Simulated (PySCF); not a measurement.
```
atom    x (Å)    y (Å)    z (Å)
   B  -1.4122  -1.3306  -1.2565
   C  -1.5100  -0.2540  -0.1524
   C  -2.6008   0.8038  -0.3182
  Si   0.2031   0.6333  -0.1556
   C   1.6332  -0.5672   0.1996
   C   2.9753   0.1461   0.3128
   H  -0.9158  -2.3673  -1.0305
   H  -1.8009  -1.1084  -2.3386
   H  -1.5959  -0.6876   0.8483
   H  -2.5307   1.2802  -1.2928
   H  -3.5865   0.3471  -0.2386
   H  -2.5263   1.5793   0.4430
   H   0.4354   1.3170  -1.4375
   H   0.1429   1.6600   0.9004
   H   1.6940  -1.3152  -0.5925
   H   1.4459  -1.1151   1.1246
   H   3.7789  -0.5608   0.5130
   H   2.9539   0.8754   1.1189
   H   3.2066   0.6732  -0.6095
```

Geometry: GFN2-xTB.

The calculation used PySCF 2.14.0, PBE0/pcSseg-1, SCF density, gas phase, non-relativistic.

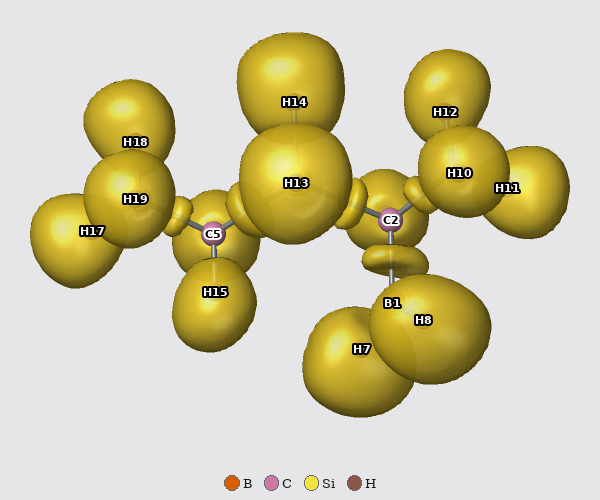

C4H13BSi (SMILES B[C@H](C)[SiH2]CC). Isosurface of the ELF at 0.85 (yellow), seen across its widest extent. Only the valence region is drawn (cores and ρ < 0.01 e/Å³ removed).

### What do the ELF domains correspond to?

At this value the surface marks out one region between bonded B–C atoms (shared pairs), two regions between bonded C–C atoms (shared pairs), two regions between bonded C–Si atoms (shared pairs) and 13 regions around hydrogen nuclei.

Values along some short contacts:
C–C (1.52 Å): the ELF peaks at about 0.95 between the atoms: a shared electron pair. C–B (1.55 Å): the ELF peaks at about 0.95 between the atoms, as expected for a covalent bond.

Time and hardware: the PBE0/pcSseg-1 NMR shielding run behind this (19 atoms in its input) took 23 s on one thread of Arm Neoverse V2, with a peak memory of 0.79 GiB. The host was shared, so the time is rough.
